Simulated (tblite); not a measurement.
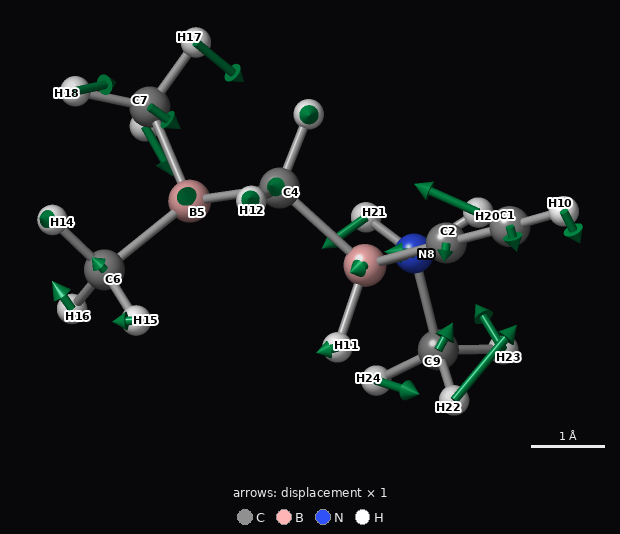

A relaxation of C6H15B2N. The starting structure is drawn; green arrows show the displacements, at their true length. The two geometries are superimposed by the best rigid fit.

Style: ball-and-stick. Shown from a free direction.

All numbers below come from GFN2-xTB geometry optimisation, gas phase (tblite). 

### What did the optimiser do to the structure, and how much energy did it gain?

The atom that moves furthest after the best rigid fit is an H atom (1.37 Å). Largest moves by element: H 1.37 Å, C 0.57 Å, N 0.41 Å, B 0.40 Å. Near-neighbour distances that change, for instance: B–N 1.520 → 1.652 Å, B–C 1.599 → 1.661 Å, B–C 1.596 → 1.551 Å, C–H 1.125 → 1.088 Å. Among the angles between lasting bonds that change: C–B–N 113.1° → 105.2°, B–N–C 107.6° → 114.9°, B–C–H 107.7° → 114.0°. Among other motions, groups turn about B–N by about 35°, C–N by about 25°. Over 158 geometry steps the energy falls by 117.1 kJ/mol.

Run time: the GFN2-xTB geometry optimisation behind this (24 atoms in its input) took 2.2 s of wall time on one thread of Arm Neoverse N1, with a peak memory of 0.18 GiB. The host was shared, so the time is rough.
